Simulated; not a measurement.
# Simulated STM of Co monolayer on V(110), started antiferromagnetic

Wanted: filled- and empty-state images of Co monolayer on V(110), started antiferromagnetic.

Program: an electronic-structure code. Level of theory: plane-wave DFT, PBE, built-in PAW, in the first sound run; inputs show where later runs differ. Results are calculated unless marked as measured.

In doubt: warnings of the run leave room for a lower electronic state, so energies may not be the lowest and differences between runs may mislead.

## 1. Set-up

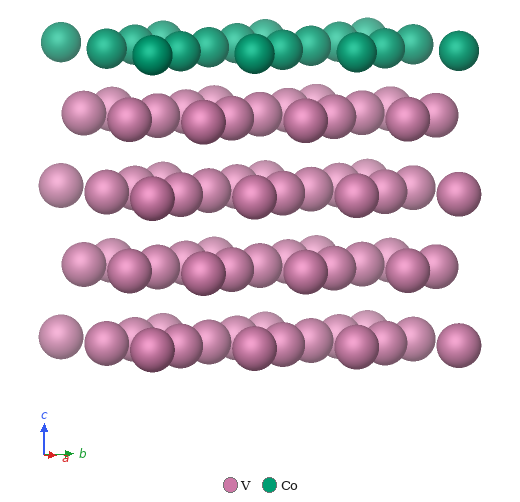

The starting structure, seen from the side, with the c axis up (vanadium pink, cobalt teal). 2×3×1 cells are drawn. Some periodic images of atoms are drawn too.

The cell holds 10 atoms: 8 V and 2 Co. Cell: a = 4.271 Å, b = 3.020 Å, c = 25.316 Å, α = 90.0°, β = 90.0°, γ = 90.0°. Vacuum lies along c.

## 2. Relaxing the slab

The structure is relaxed first, because levels and dipoles at a surface follow the positions of the outer atoms.

input.yaml reads:

```yaml
crystal:
  lattice:
    - [4.2709249584, 0.0, 0.0]
    - [0.0, 3.02, 0.0]
    - [0.0, 0.0, 25.3157421248]
  atoms:
    - { symbol: V, position: [0.0, 0.0, 0.3357594637] }
    - { symbol: V, position: [0.5, 0.5, 0.3357594637] }
    - { symbol: V, position: [0.0, 0.5, 0.4201126093] }
    - { symbol: V, position: [0.5, 0.0, 0.4201126093] }
    - { symbol: V, position: [0.0, 0.0, 0.5044657548] }
    - { symbol: V, position: [0.5, 0.5, 0.5044657548] }
    - { symbol: V, position: [0.0, 0.5, 0.5888189003] }
    - { symbol: V, position: [0.5, 0.0, 0.5888189003] }
    - { symbol: Co, position: [0.0, 0.0, 0.6642405363], spin: 3.0 }
    - { symbol: Co, position: [0.5, 0.5, 0.6642405363], spin: -3.0 }
magnetization:
  spin_polarized: true
kpoints:
  mp_grid: { grid: [7, 9, 1] }
hamiltonian:
  xc: pbe
scf:
  occupations: { method: fermi_dirac, width: 0.1 }
  convergence: { dr2_threshold: 1.0e-08 }
efield:
  axis: 3
  dipole_correction: true
  ramp_position: 0.97
  ramp_width: 0.06
relax:
  f_tol: 0.015
  max_steps: 90
  constraints: [{ sites: [0, 1, 2, 3] }]
output:
  write_potential: true
  write_density: true
  volumetric_format: npy
```

On the command line:

```
$ dft run input.yaml --threads 4 --pin off --max-ram 6144MiB --backend cpu --events-out ev --progress --plain --runs-dir out
```

Numbers of over 12 decimals in the logs are rounded to 6 here.

Output:

```text
Engine: dft, aarch64-unknown-linux-gnu
Pseudopotentials: kind: paw
Pseudopotential: V, paw, valence charge 13, recommended cutoff 420 eV (normal), V.paw
Pseudopotential: Co, paw, valence charge 17, recommended cutoff 420 eV (normal), Co.paw
Functional definition: PBE
  parameter kappa = 0.804
  parameter beta = 0.066725
  exchange = pbe_x(kappa = kappa, mu = beta*pi^2/3)
  correlation = pbe_c(beta = beta)
Crystal: 10 atoms, lattice volume = 326.527 Å³
Basis set: ecut = 420 eV, 6301 PW (Γ), exchange–correlation on 60×48×360 points (8 copies of the dense FFT grid, shifted against one another)
Bands: 87, of which v1, the nominal top of the filled ones, is band 69 counted from 1 (68 counted from 0)
Symmetry: 4 space group operations
k-points: 20 of 63
Non-local potential: V, projectors of the file, l = 0: 3, l = 1: 2, l = 2: 3, l = 3: 1
Non-local potential: Co, projectors of the file, l = 0: 3, l = 1: 2, l = 2: 3, l = 3: 1
PAW form: soft (Blöchl's): semilocal exchange-correlation on the pseudo side does not see the compensation charge
PAW one-centre angular grid: V, 590 points (default); XC on 64 Gauss nodes
PAW one-centre angular grid: Co, 590 points (default); XC on 64 Gauss nodes
Initial density: superposition of atomic densities (neutral atoms: chi_scale 0, normalization atom)
Starting moments: Σ|m| = 6 μB on 2 of 10 sites
Initial wavefunctions: pseudopotential atomic-orbital guess
Functional: x = pbe(κ = 0.804, μ = 0.219515), c = pbe(β = 0.066725)
SCF iter   1: F=—  HF=-33556.934494 eV  |F-HF|=—  |Δ(HF+E_count)|=         —  Δρ=4.31e-2 (↑4.31e-2 ↓4.31e-2)  dr2=2.12e2  dr2_m=1.68e-1  M=-0.000 μB ∫|m|=5.858 μB  β_m=0.30  ethr=3.10e-3  p=-0.000 e·Å  D=-1.39e-7 V/Å  ΔV_dip=0.00 eV  dr2_dipole=2.09e-4  V_vac-E_F(+/−)=8.95/8.95 eV  ⟨swp⟩=8.2  Hψ=15630  notcnv=0
Mixer restart at iter 1: flushing history
efield: sawtooth ramp at fractional position 0.9700 (set: `efield.ramp_position`, or a place that a band, a saddle search or an elastic batch's reference lends), width 0.0600; the density the first Hamiltonian is built on has a dipole p = -0.000 e·Å; the dipole correction subtracts the counter field D = -1.39e-7 V/Å, which shifts the + side's vacuum level by +0.00 eV against the − side's; the planar-averaged density in the ramp window peaks in size at 5.3e-6 e/Å³
preconditioner: auto → LDOS  [metal: Δε(μ)=0.009 eV  Ē_g=3.783 eV  σ=0.100 eV  W_gap=0.02  n_scr=66 (ndim 8)  ℏωp=15.6 eV  f_vac=0.521  D(μ)=11.69/eV (n_scr^D=76)]
spin=Collinear: LDOS preconditioning applied to the charge; magnetization (m = ρ↑ − ρ↓) channel mixes plain (no charge-response kernel on spin).
SCF iter   2: F=—  HF=-33548.773439 eV  |F-HF|=—  |Δ(HF+E_count)|=    8.16e0  Δρ=2.86e-2 (↑2.86e-2 ↓2.85e-2)  dr2=6.70e1  dr2_m=4.12e-1  M=-0.000 μB ∫|m|=5.591 μB  β_m=0.40  ethr=3.10e-3  p=-0.014 e·Å  D=-7.74e-3 V/Å  ΔV_dip=0.20 eV  dr2_dipole=1.88e0  V_vac-E_F(+/−)=6.88/6.69 eV  ⟨swp⟩=3.8  Hψ=8524  notcnv=0
density mixer auto → msr1: a metal under ldos (density of states about μ 3.08 of a free-electron gas's, 66 screened modes)
SCF iter   3: F=—  HF=-33547.076509 eV  |F-HF|=—  |Δ(HF+E_count)|=    1.70e0  Δρ=1.98e-2 (↑1.98e-2 ↓1.97e-2)  dr2=9.13e0  dr2_m=8.66e-1  M=-0.000 μB ∫|m|=5.011 μB  β_m=0.60  ethr=3.10e-3  p=-0.006 e·Å  D=-3.42e-3 V/Å  ΔV_dip=0.09 eV  dr2_dipole=4.44e0  V_vac-E_F(+/−)=4.59/4.51 eV  ⟨swp⟩=4.1  Hψ=8891  notcnv=0
SCF iter   4: F=—  HF=-33547.552136 eV  |F-HF|=—  |Δ(HF+E_count)|=   4.76e-1  Δρ=1.46e-2 (↑1.46e-2 ↓1.46e-2)  dr2=2.42e0  dr2_m=4.93e-1  M=0.000 μB ∫|m|=4.669 μB  β_m=0.73  ethr=3.10e-3  p=0.041 e·Å  D=2.25e-2 V/Å  ΔV_dip=-0.57 eV  dr2_dipole=7.91e-2  V_vac-E_F(+/−)=4.79/5.36 eV  ⟨swp⟩=3.4  Hψ=5381  notcnv=0
SCF iter   5: F=—  HF=-33547.881003 eV  |F-HF|=—  |Δ(HF+E_count)|=   3.29e-1  Δρ=9.48e-3 (↑9.48e-3 ↓9.41e-3)  dr2=1.61e0  dr2_m=2.15e-1  M=0.000 μB ∫|m|=4.181 μB  β_m=0.87  ethr=1.76e-3  p=0.057 e·Å  D=3.17e-2 V/Å  ΔV_dip=-0.80 eV  dr2_dipole=4.85e-1  V_vac-E_F(+/−)=4.42/5.22 eV  ⟨swp⟩=2.8  Hψ=5690  notcnv=0
SCF iter   6: F=—  HF=-33548.153847 eV  |F-HF|=—  |Δ(HF+E_count)|=   2.73e-1  Δρ=1.21e-2 (↑1.21e-2 ↓1.21e-2)  dr2=2.62e0  dr2_m=4.45e-2  M=0.000 μB ∫|m|=3.819 μB  β_m=0.71  ethr=1.16e-3  p=0.028 e·Å  D=1.53e-2 V/Å  ΔV_dip=-0.39 eV  dr2_dipole=7.16e-1  V_vac-E_F(+/−)=4.20/4.59 eV  ⟨swp⟩=3.3  Hψ=6921  notcnv=0
SCF iter   7: F=—  HF=-33548.045786 eV  |F-HF|=—  |Δ(HF+E_count)|=         —  Δρ=7.60e-3 (↑7.52e-3 ↓7.60e-3)  dr2=2.24e0  dr2_m=1.17e-1  M=-0.001 μB ∫|m|=3.320 μB  β_m=0.71  ethr=1.16e-3  p=0.031 e·Å  D=1.70e-2 V/Å  ΔV_dip=-0.43 eV  dr2_dipole=1.42e-1  V_vac-E_F(+/−)=3.93/4.36 eV  ⟨swp⟩=2.5  Hψ=5605  notcnv=0
SCF iter   8: F=—  HF=-33548.029965 eV  |F-HF|=—  |Δ(HF+E_count)|=   1.58e-2  Δρ=3.14e-3 (↑3.14e-3 ↓3.12e-3)  dr2=1.30e0  dr2_m=2.60e-3  M=-0.001 μB ∫|m|=3.107 μB  β_m=0.75  ethr=1.16e-3  p=0.026 e·Å  D=1.43e-2 V/Å  ΔV_dip=-0.36 eV  dr2_dipole=1.37e-1  V_vac-E_F(+/−)=3.99/4.36 eV  ⟨swp⟩=1.6  Hψ=3818  notcnv=0
SCF iter   9: F=—  HF=-33547.998737 eV  |F-HF|=—  |Δ(HF+E_count)|=   3.12e-2  Δρ=8.13e-4 (↑8.13e-4 ↓8.11e-4)  dr2=2.34e-2  dr2_m=1.32e-3  M=-0.001 μB ∫|m|=3.098 μB  β_m=0.79  ethr=9.41e-4  p=0.033 e·Å  D=1.84e-2 V/Å  ΔV_dip=-0.46 eV  dr2_dipole=9.01e-4  V_vac-E_F(+/−)=4.32/4.78 eV  ⟨swp⟩=2.1  Hψ=4599  notcnv=0
SCF iter  10: F=—  HF=-33547.996943 eV  |F-HF|=—  |Δ(HF+E_count)|=   1.79e-3  Δρ=6.76e-4 (↑6.57e-4 ↓6.76e-4)  dr2=1.02e-2  dr2_m=1.02e-3  M=-0.001 μB ∫|m|=3.044 μB  β_m=0.81  ethr=1.70e-5  p=0.034 e·Å  D=1.90e-2 V/Å  ΔV_dip=-0.48 eV  dr2_dipole=3.62e-3  V_vac-E_F(+/−)=4.31/4.79 eV  ⟨swp⟩=2.1  Hψ=4814  notcnv=0
SCF iter  11: F=—  HF=-33547.996936 eV  |F-HF|=—  |Δ(HF+E_count)|=   7.49e-6  Δρ=2.69e-4 (↑2.69e-4 ↓2.53e-4)  dr2=5.01e-4  dr2_m=1.34e-4  M=-0.001 μB ∫|m|=2.992 μB  β_m=0.91  ethr=7.37e-6  p=0.032 e·Å  D=1.79e-2 V/Å  ΔV_dip=-0.45 eV  dr2_dipole=1.04e-7  V_vac-E_F(+/−)=4.31/4.76 eV  ⟨swp⟩=2.0  Hψ=4121  notcnv=0
SCF iter  12: F=—  HF=-33547.997040 eV  |F-HF|=—  |Δ(HF+E_count)|=   1.04e-4  Δρ=1.51e-4 (↑1.36e-4 ↓1.51e-4)  dr2=2.52e-4  dr2_m=3.42e-5  M=-0.001 μB ∫|m|=2.971 μB  β_m=0.91  ethr=3.63e-7  p=0.033 e·Å  D=1.81e-2 V/Å  ΔV_dip=-0.46 eV  dr2_dipole=3.02e-5  V_vac-E_F(+/−)=4.31/4.77 eV  ⟨swp⟩=3.4  Hψ=6382  notcnv=0
SCF iter  13: F=—  HF=-33547.997063 eV  |F-HF|=—  |Δ(HF+E_count)|=   2.34e-5  Δρ=1.04e-4 (↑1.04e-4 ↓9.94e-5)  dr2=1.49e-4  dr2_m=6.18e-6  M=-0.001 μB ∫|m|=2.956 μB  β_m=0.82  ethr=1.82e-7  p=0.033 e·Å  D=1.81e-2 V/Å  ΔV_dip=-0.46 eV  dr2_dipole=2.97e-5  V_vac-E_F(+/−)=4.32/4.77 eV  ⟨swp⟩=2.2  Hψ=5503  notcnv=0
[...]
SCF iter  10: F=—  HF=-33548.121480 eV  |F-HF|=—  |Δ(HF+E_count)|=   3.83e-8  Δρ=1.66e-6 (↑1.66e-6 ↓1.47e-6)  dr2=2.56e-7  dr2_m=2.04e-9  M=0.000 μB ∫|m|=2.575 μB  β_m=0.41  ethr=1.07e-10  p=0.036 e·Å  D=2.02e-2 V/Å  ΔV_dip=-0.51 eV  dr2_dipole=1.08e-7  V_vac-E_F(+/−)=4.28/4.79 eV  ⟨swp⟩=2.2  Hψ=6002  notcnv=0
SCF iter  11: F=—  HF=-33548.121480 eV  |F-HF|=—  |Δ(HF+E_count)|=   5.38e-9  Δρ=9.06e-7 (↑9.06e-7 ↓8.42e-7)  dr2=8.63e-9  dr2_m=1.65e-9  M=0.000 μB ∫|m|=2.575 μB  β_m=0.59  ethr=1.07e-10  p=0.036 e·Å  D=2.02e-2 V/Å  ΔV_dip=-0.51 eV  dr2_dipole=1.71e-9  V_vac-E_F(+/−)=4.28/4.79 eV  ⟨swp⟩=1.6  Hψ=3851  notcnv=0
SCF iter  12: F=—  HF=-33548.121480 eV  |F-HF|=—  |Δ(HF+E_count)|=   2.13e-8  Δρ=7.85e-7 (↑7.27e-7 ↓7.85e-7)  dr2=4.35e-9  dr2_m=1.38e-9  M=-0.000 μB ∫|m|=2.575 μB  β_m=0.80  ethr=6.26e-12  p=0.036 e·Å  D=2.02e-2 V/Å  ΔV_dip=-0.51 eV  dr2_dipole=1.17e-9  V_vac-E_F(+/−)=4.28/4.79 eV  ⟨swp⟩=3.0  Hψ=5584  notcnv=0
SCF iter  13: F=—  HF=-33548.121480 eV  |F-HF|=—  |Δ(HF+E_count)|=   9.58e-9  Δρ=1.42e-6 (↑1.42e-6 ↓8.06e-7)  dr2=1.10e-8  dr2_m=1.16e-9  M=-0.000 μB ∫|m|=2.575 μB  β_m=0.79  ethr=3.15e-12  p=0.036 e·Å  D=2.02e-2 V/Å  ΔV_dip=-0.51 eV  dr2_dipole=2.21e-10  V_vac-E_F(+/−)=4.28/4.79 eV  ⟨swp⟩=3.0  Hψ=6707  notcnv=0
SCF iter  14: F=—  HF=-33548.121480 eV  |F-HF|=—  |Δ(HF+E_count)|=   4.35e-9  Δρ=9.54e-7 (↑9.10e-7 ↓9.54e-7)  dr2=6.48e-9  dr2_m=9.54e-10  M=-0.000 μB ∫|m|=2.575 μB  β_m=0.63  ethr=3.15e-12  p=0.036 e·Å  D=2.02e-2 V/Å  ΔV_dip=-0.51 eV  dr2_dipole=6.66e-10  V_vac-E_F(+/−)=4.28/4.79 eV  ⟨swp⟩=2.5  Hψ=6908  notcnv=0
SCF iter  15: F=—  HF=-33548.121480 eV  |F-HF|=—  |Δ(HF+E_count)|=   5.20e-9  Δρ=3.49e-7 (↑3.49e-7 ↓3.14e-7)  dr2=6.87e-10  dr2_m=2.42e-10  M=-0.000 μB ∫|m|=2.575 μB  β_m=0.68  ethr=3.15e-12  p=0.036 e·Å  D=2.02e-2 V/Å  ΔV_dip=-0.51 eV  dr2_dipole=1.26e-10  V_vac-E_F(+/−)=4.28/4.79 eV  ⟨swp⟩=2.9  Hψ=7019  notcnv=0
SCF iter  16: F=—  HF=-33548.121480 eV  |F-HF|=—  |Δ(HF+E_count)|=   3.42e-9  Δρ=3.04e-7 (↑2.58e-7 ↓3.04e-7)  dr2=1.29e-9  dr2_m=2.00e-10  M=-0.000 μB ∫|m|=2.576 μB  β_m=0.79  ethr=1.00e-12  p=0.036 e·Å  D=2.02e-2 V/Å  ΔV_dip=-0.51 eV  dr2_dipole=3.39e-10  V_vac-E_F(+/−)=4.28/4.79 eV  ⟨swp⟩=3.0  Hψ=6156  notcnv=0
SCF iter  17: F=-33548.121480 eV  HF=-33548.121480 eV  |F-HF|=1.10e-8  |Δ(HF+E_count)|=  1.89e-10  Δρ=5.09e-7 (↑4.81e-7 ↓5.09e-7)  dr2=8.55e-9  dr2_m=2.56e-10  M=-0.000 μB ∫|m|=2.576 μB  ethr=1.00e-12  p=0.036 e·Å  D=2.02e-2 V/Å  ΔV_dip=-0.51 eV  dr2_dipole=3.30e-9  V_vac-E_F(+/−)=4.28/4.79 eV  ⟨swp⟩=5.8  Hψ=19232  notcnv=0
SCF 5 converged in 17 iterations: F = -33548.121480 eV  dr2 = 8.55e-9
relax step   5: F+E_penalty+E_count = -33548.12148018 eV  Δ(F+E_penalty+E_count) = -9.979e-5 eV  max|allowed force component| = 5.636e-4 eV/Å  Δτ_max = 0.0046 Å  (17 SCF iters, accepted)
NSCF: frozen V_eff on 20 k-points
the search or the solves at the SCF's close seem to have found levels that the self-consistency loop had missed (the run counts 1). By its estimate they hold under 1e-12 electrons; where the run keeps them, the occupations were computed again with them
WARN: The output density's exchange-correlation potential varies sharply where the density is thin. Do not read a vacuum level from v_tot or v_xc, or from such a field of the output density. On a cell that repeats whose density bears no net charge and no dipole along the vacuum's axis use v_es (v_loc + v_h of the components); under efield.dipole_correction with no amplitude use v_es + v_field, which holds any externa [...]
WARN: an SCF from ferromagnetic starting moments (0.00, 0.00, 0.00, 0.00, 0.00, 0.00, 0.00, 0.00, -3.00, -3.00 Bohr magnetons, atom by atom) was not made, by what the run has read of turns of its moments that order reads lower: the deck asks for what bars it, or types moments that do (magnetization.spin_polarized, in the input reference, names some of the keys), or the run goes by scf.lower_state_search: light, the default, which as a rule tries one only behind a close that has lost an order of both signs, or on which an open d or half-filled 4f shell of a PAW file has lost a moment that was set nearer to Hund's than to what is left; [rest of the remark cut]
SCF converged after 17 iterations
Magnetization: -0.0000 μB (69.0000 up, 69.0000 down)
Absolute magnetization: 2.5759 μB (∫|ρ↑−ρ↓|, with the PAW one-centre terms)
Spin contamination: 0.6964 ħ² per cell (⟨S²⟩ above its minimum at these occupations)
Per-site moments (μB) at R_I (Å): [(-0.035314, 1.078851), (0.035314, 1.078851), (0.024526, 1.057043), (-0.024526, 1.057042), (-0.012992, 1.057043), (0.012993, 1.057042), (-0.170367, 0.961934), (0.170365, 0.961934), (0.909401, 0.961934), (-0.909403, 0.961934)]
Free energy (F): -33548.121480 eV
Harris-Foulkes:  -33548.121480 eV  (|F-HF|=1.10e-8)
Internal energy: -33547.567210 eV  (E = F + TS)
E sigma→0 (E₀):  -33547.844345 eV
Entropy (-TS):   -0.554270 eV (-55.427 meV/atom)
Fermi energy:    4.119291 eV
Dipole field:    D = 0.020118 V/Å  (p = 0.036303 e·Å, saw-weighted, corrected)
Work function:   Φ+ = 4.2817 eV   Φ− = 4.7910 eV
Levels:          The Fermi level and band energies are counted from a zero that moves with the ramp; work functions are not
--- Per-component energies (eV) ---
  E_band       = -3433.492270
  E_kinetic    = 3591.025605
  E_local      = -213434.217150  (includes V_loc(G=0)·N_el)
  E_nonlocal   = 552.028896
  E_hartree    = 105076.418614
  E_xc         = -1355.047675
  E_vxc        = -1724.341557  (∫ρ·V_xc dr)
  E_paw        = -11937.780323  (= ΣΔE_a)
  E_vpaw       = -2570.204357  (= ΣTr[D̂ρ^β])
  E_aug_tail   = 0.002258  (compensation charges beyond the density's cutoff)
  E_efield     = 0.000365  (sawtooth field / dipole correction)
  E_vefield    = -0.619999  (∫n·V_field dr)
  E_ewald      = 83960.002198
  E_smearing   = -0.554270  (= −TS)
  E_closure    = -0.000000  (closes the sum)
  Σ components = -33548.121480   (vs F -33548.121480, Δ=0.00e0)
--- Forces (eV/Å), atoms counted from 1 ---
  atom   1  V      0.00000000     0.00000000     0.50090298
  atom   2  V      0.00000000     0.00000000     0.50090400
  atom   3  V      0.00000000    -0.00000000    -0.50023630
  atom   4  V      0.00000000    -0.00000000    -0.50023930
  atom   5  V      0.00000000     0.00000000     0.00010006
  atom   6  V      0.00000000     0.00000000     0.00011686
  atom   7  V      0.00000000    -0.00000000    -0.00018821
  atom   8  V      0.00000000    -0.00000000    -0.00018193
  atom   9  Co     0.00000000    -0.00000000    -0.00056363
  atom  10  Co     0.00000000    -0.00000000    -0.00055614
  max |Σ_I F_I| component: 5.84e-5 eV/Å
--- Band table (eV; the first three rows and the last of 40) ---
  k-point 0 ↑: bands = [... 65 lower, 4.0671, 4.3212, 4.3815, 4.4720, 4.5116, 4.5214, 4.7147, 4.9025, ... 14 higher]
  k-point 1 ↑: bands = [... 65 lower, 3.9517, 4.1267, 4.1471, 4.2987, 4.3354, 4.4351, 4.5904, 4.9315, ... 14 higher]
  k-point 2 ↑: bands = [... 65 lower, 3.6279, 3.8148, 3.9190, 4.1127, 4.1692, 4.3315, 4.3899, 4.7275, ... 14 higher]
  k-point 19 ↓: bands = [... 65 lower, 3.8488, 4.1154, 4.1741, 4.2256, 4.2688, 4.4296, 4.7251, 5.2152, ... 14 higher]
--- Relaxed structure (5 steps of the walk, 5 accepted, 0 SCFs on fresh bases) ---
  F+E_penalty+E_count = -33548.12148018 eV   max|allowed force component| = 5.636e-4 eV/Å
  atoms:
    - { symbol: V, position: [0.0, 0.0, 0.3357594637] }
    - { symbol: V, position: [0.5, 0.500000, 0.3357594637] }
    - { symbol: V, position: [0.0, 0.500000, 0.4201126093] }
    - { symbol: V, position: [0.5, 0.0, 0.4201126093] }
    - { symbol: V, position: [0.0, -1.1963847103999165e-18, 0.501895] }
    - { symbol: V, position: [0.5, 0.500000, 0.501895] }
    - { symbol: V, position: [0.0, 0.500000, 0.585503] }
    - { symbol: V, position: [0.5, -1.5430130939564557e-18, 0.585503] }
    - { symbol: Co, position: [0.0, -3.974685891097444e-18, 0.655699] }
    - { symbol: Co, position: [0.5, 0.500000, 0.655699] }
```

It took 11 min on 4 threads of Arm Neoverse N1, shared host; peak memory 1.6 GiB; 42 min of CPU time.

The steps of the relaxation:

```
step  energy less that of the first step (eV)  largest force component (eV/Å)
   1                                   0.0000                          0.7410
   2                                  -0.0946                          0.4052
   3                                  -0.1241                          0.0435
   4                                  -0.1243                          0.0181
   5                                  -0.1244                          0.0006
```

Forces are held to the 4 operations that the run works with; a distortion that breaks them can't arise in this run.

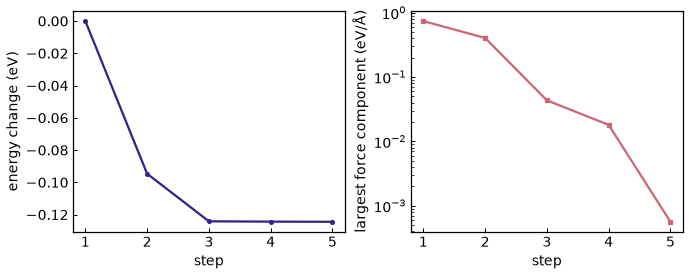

Energy and largest force along the relaxation.

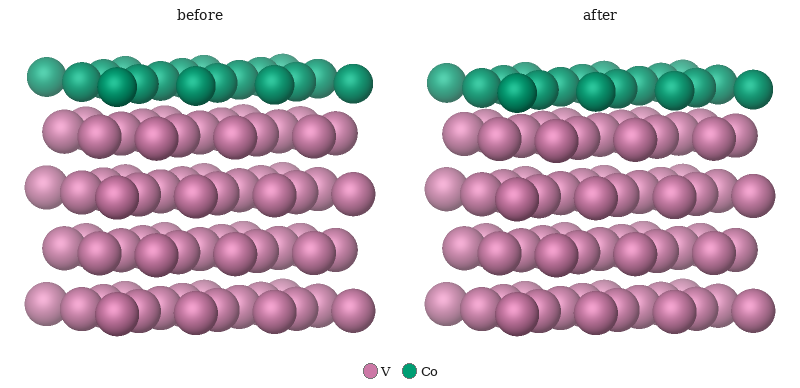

The structure before and after the relaxation, drawn at the same scale.

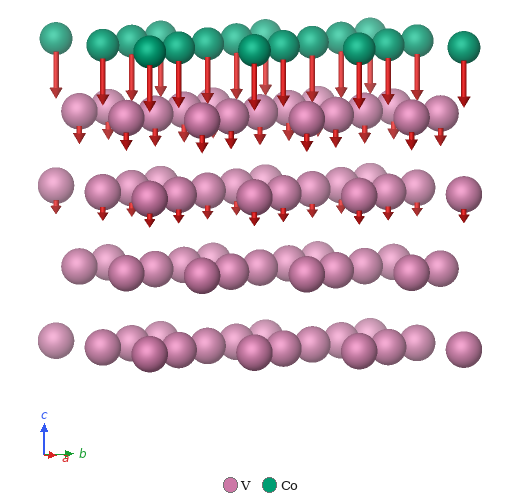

Displacements in the relaxation, exaggerated; the longest in the cell stands for 0.22 Å. 2×3×1 cells are drawn. Some periodic images of atoms are drawn too.

The atoms that moved most (Å):

```
atom     dx     dy      dz  length
Co10  0.000  0.000  -0.216   0.216
 Co9  0.000  0.000  -0.216   0.216
  V8  0.000  0.000  -0.084   0.084
  V7  0.000  0.000  -0.084   0.084
  V6  0.000  0.000  -0.065   0.065
  V5  0.000  0.000  -0.065   0.065
```

Final coordinates:

```cif
data_structure
_symmetry_space_group_name_H-M 'P 1'
_symmetry_Int_Tables_number 1
_cell_length_a 4.2709
_cell_length_b 3.0200
_cell_length_c 25.3157
_cell_angle_alpha 90.000
_cell_angle_beta 90.000
_cell_angle_gamma 90.000
_cell_volume 326.53
loop_
_atom_site_label
_atom_site_type_symbol
_atom_site_fract_x
_atom_site_fract_y
_atom_site_fract_z
_atom_site_occupancy
V1 V 0.00000 0.00000 0.33576 1
V2 V 0.50000 0.50000 0.33576 1
V3 V 0.00000 0.50000 0.42011 1
V4 V 0.50000 0.00000 0.42011 1
V5 V 0.00000 0.00000 0.50189 1
V6 V 0.50000 0.50000 0.50189 1
V7 V 0.00000 0.50000 0.58550 1
V8 V 0.50000 0.00000 0.58550 1
Co9 Co 0.00000 0.00000 0.65570 1
Co10 Co 0.50000 0.50000 0.65570 1
```

Numbers from this step:

| Quantity | Value |
| --- | --- |
| energy at zero smearing | -33547.8443 eV |
| work function, upper face | 4.282 eV |
| work function, lower face | 4.791 eV |
| dipole along the normal | 0.03630 e·Å |
| step between the vacuum levels | -0.5093 eV |

(Part 1 of 3 ends here.)

[Logs are printed without paths, hosts, clocks, repeated set-up lines and the standing remarks that a program may print on its own settings, such as how far it seeks lower states.]

[Hosts, paths, dates, database ids (printed as entryN), source tags and the programs' standing remarks are cut or masked in the printed files.]
